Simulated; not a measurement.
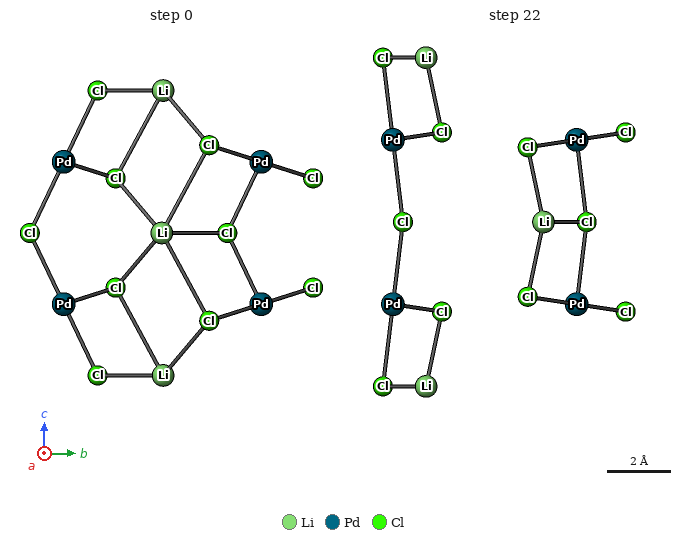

The structure of a crystal of LiPdCl3 (built on the NaFeF3-63 type type) before (left) and after (right) a relaxation, at one scale.

The picture is a ball-and-stick view of the atoms within 5.8 Å of the atom that moves most (axes of the conventional cell (2 times the calculation's cell)), seen along the a axis. Lengths and directions refer to the drawn axes.

The calculation used an electronic-structure code, DFT, PBEsol, plane waves, PAW. Set-up: plane-wave cutoff 420 eV; k-point mesh 6 × 6 × 2; occupations fermi dirac; smearing width 0.03 eV; no spin polarisation; cell and atoms relaxed; force threshold 0.01 eV/Å; at most 120 steps.

> Summarise the run.

After 20 accepted moves (22 points after the start) the energy has fallen by 1.494 eV per cell of the calculation. The largest force component goes from 0.43 to 0.0012 eV/Å. Pressure: −6.53 GPa at the start and 0.00 GPa at the end. The SCF was repeated twice at an unchanged geometry on a basis and grid sized afresh for the cell, which shifted the energy by 12.5 meV per cell of the calculation at most. The largest moves relative to the cell, 1.91 Å, are those of Li atoms. Largest moves by element: Li 1.91 Å, Cl 1.34 Å. Pd stays in place. Cell: a 3.897 → 3.612 Å (−7.3 %), b 12.709 → 11.823 Å (−7.0 %), c 9.166 → 10.575 Å (+15.4 %). Volume −0.5 %. Some distances before and after: Cl–Li 3.015 → 4.718 Å, Cl–Li 3.210 → 2.458 Å, Cl–Li 2.871 → 2.278 Å, Cl–Pd 2.622 → 2.408 Å. Among the angles between lasting bonds that change: Pd–Cl–Pd 129.1° → 166.1°, Li–Cl–Pd 108.4° → 85.8°, Li–Cl–Li 85.5° → 104.9°. The space group stays Cmcm (No. 63).

The PBEsol relaxation behind this (10 atoms in its input) took 2.9 min of wall time on 4 threads of Arm Neoverse N1, with a peak memory of 0.79 GiB. Launch command: `dft run input.yaml --threads 4 --pin off --max-ram 4608MiB --backend cpu --events-out ev --progress --plain --runs-dir out`. The host was shared, and the program was a development build.
